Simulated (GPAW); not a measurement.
# Deformation density of monolayer WS₂

Monolayer WS₂, with a = 3.185 Å in the plane. Plotted is the PBE density from GPAW (a 600 eV cutoff and 10 × 10 × 1 k-points) minus the superposed densities of free spherical atoms, in a plane that holds the shortest W–S distance. The cell and the atoms were relaxed with PBE first. Green marks more electrons than in the free atoms, pink fewer; grey discs hide the 0.65 Å about each nucleus in or near the plane.

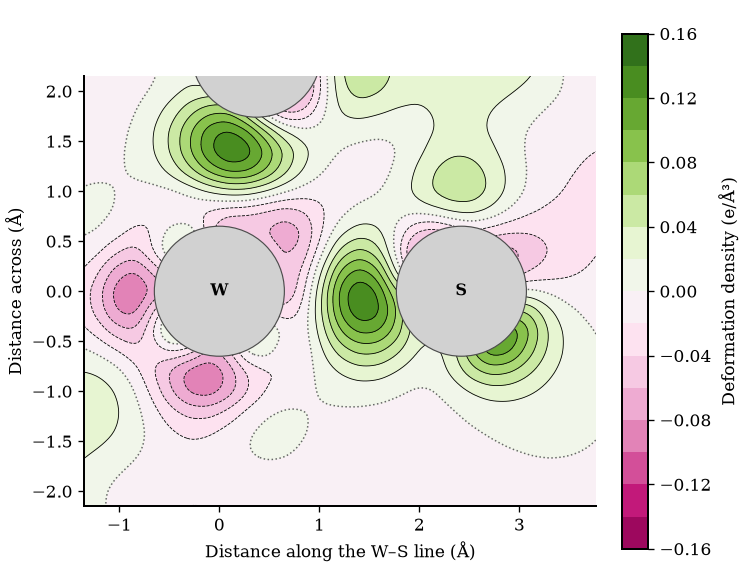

**Does electron density gather or thin out halfway between W and S?** It gathers: the map stands at 0.112 e/Å³ there.

**By how much does the density change from one colour step to the next?** By 0.02 e/Å³.

This pile-up between the nuclei is the sign of a covalent bond. Summed over the region nearest to each atom, the charges are S −0.10 e and W +0.20 e (positive: electrons lost). Charges counted in this way are much smaller than oxidation numbers. In the whole cell, more than half an ångström from the nuclei, the deformation density runs from −0.107 to 0.145 e/Å³.

Values given without a source come from calculations.

Measured cost: 9.8 s on 4 MPI ranks of Intel Xeon Platinum 8375C at 2.90GHz (Ice Lake), shared host (GPAW, SCF and density, PBE, WS2, 3 atoms, k-mesh 10×10×1, cutoff 600 eV).
